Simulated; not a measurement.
# Loss of H2: GeH2(SH)2 → Ge(SH)2 + H2

Species: GeH2(SH)2, singlet; Ge(SH)2, singlet; H2 (hydrogen), singlet. 

Shapes, held fixed at every level: PBE0-D4/def2-TZVP. Flexible molecules stand in one conformer, not always the lowest. Programs: an electronic-structure code. Electronic energies: no zero-point or thermal term.

```json
{"level": "HF/def2-TZVPP", "kind": "Hartree–Fock", "ΔE (kJ/mol)": "+74.1", "less CCSD(T)/def2-TZVPP": "+5.3", "core time (sum over the molecules)": "–"}
{"level": "B3LYP-D4/def2-TZVPP", "kind": "global hybrid", "ΔE (kJ/mol)": "+36.5", "less CCSD(T)/def2-TZVPP": "-32.3", "core time (sum over the molecules)": "15 s"}
{"level": "PBE0-D4/def2-TZVPP", "kind": "global hybrid", "ΔE (kJ/mol)": "+62.3", "less CCSD(T)/def2-TZVPP": "-6.5", "core time (sum over the molecules)": "11 s"}
{"level": "wB97M-V/def2-TZVPP", "kind": "range-separated hybrid", "ΔE (kJ/mol)": "+55.0", "less CCSD(T)/def2-TZVPP": "-13.8", "core time (sum over the molecules)": "39 s"}
{"level": "wB97X-V/def2-TZVPP", "kind": "range-separated hybrid", "ΔE (kJ/mol)": "+73.3", "less CCSD(T)/def2-TZVPP": "+4.5", "core time (sum over the molecules)": "28 s"}
{"level": "CCSD/def2-TZVPP", "kind": "coupled cluster or CI", "ΔE (kJ/mol)": "+73.8", "less CCSD(T)/def2-TZVPP": "+5.0", "core time (sum over the molecules)": "–"}
{"level": "CCSD(T)/def2-TZVPP", "kind": "coupled cluster or CI", "ΔE (kJ/mol)": "+68.8", "less CCSD(T)/def2-TZVPP": "0.0", "core time (sum over the molecules)": "2.2 min"}
```

The highest level, CCSD(T)/def2-TZVPP, gives ΔE = +68.8 kJ/mol; the levels span +36.5 to +74.1. The column of differences is taken from that level and isn't an error. No measured value is set beside it here. Relativity is left out for Ge. Outer-core shells of Ge are correlated in most correlated rows, in sets that cover them unevenly. Core time is wall time times threads, on shared x86 and Arm servers, and rough.

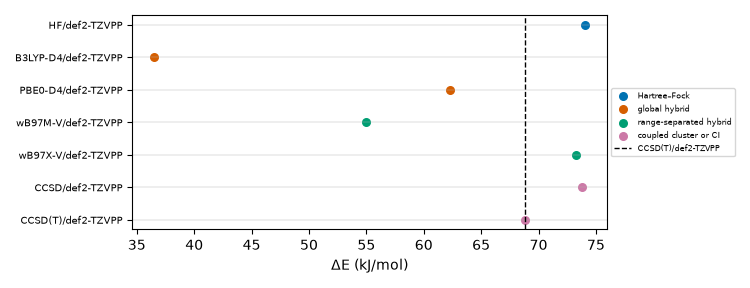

The values of the table, level by level.

Run times: 17 timed runs behind this (inputs of 2 to 7 atoms) took 0.05 to 44 s of wall time each (median 2.5 s), on 2 to 4 threads of AMD EPYC 7R13 or Arm Neoverse V2 (where recorded), plus one NVIDIA H100 GPU for one of the runs. Among them: PBE0-D4/def2-TZVPP single point (3 runs), 0.05 to 2 s each on 2 to 4 threads; PBE0-D4/def2-TZVP vibrational analysis (2 runs), 0.15 to 44 s each on 2 to 4 threads. The times give a sense of scale, and aren't a controlled comparison. Some hosts and some GPUs were shared with other jobs. The program was a development build.
